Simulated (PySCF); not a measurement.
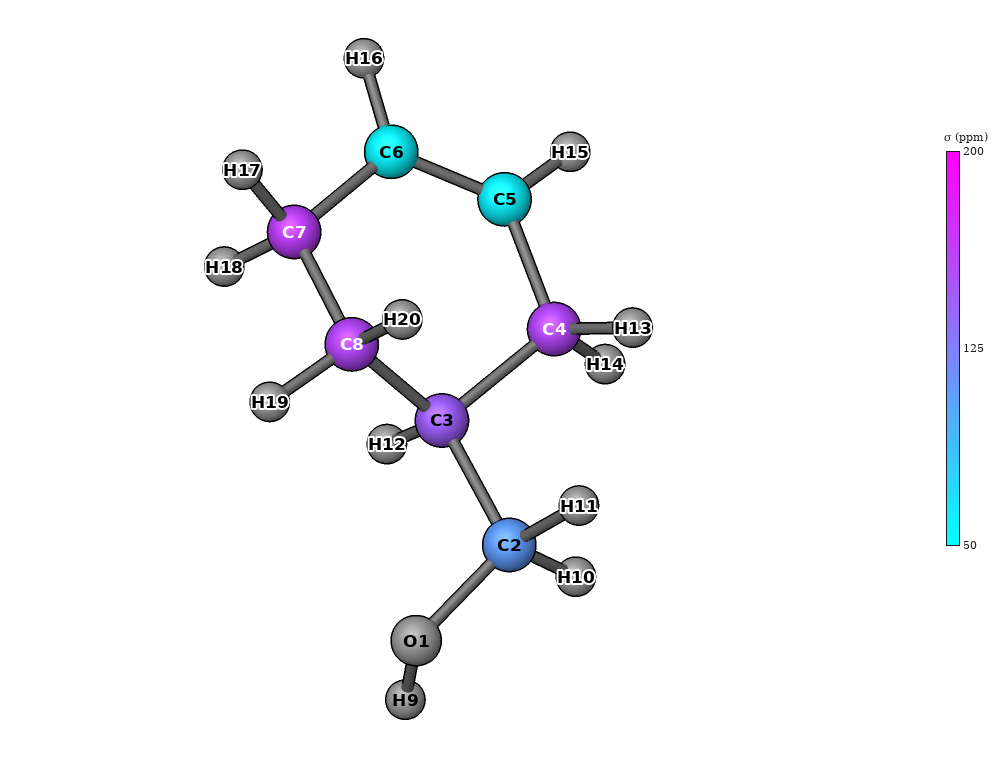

Atoms are coloured by their isotropic NMR shieldings (C only, the others grey). Geometry: a frame of a GFN2-xTB molecular-dynamics simulation, not a minimum. Properties computed with GIAO PBE0/pcSseg-1 NMR shielding, non-relativistic, gas phase (PySCF 2.14.0).

List the isotropic NMR shieldings of the C atoms.

```csv
atom,σ (ppm)
C2,107.2
C3,143.8
C4,157.7
C5,57.1
C6,56.1
C7,162.5
C8,158.2
```

Cost: the PBE0/pcSseg-1 NMR shielding run behind this (20 atoms in its input) took 93 s of wall time on one thread (processor not recorded).
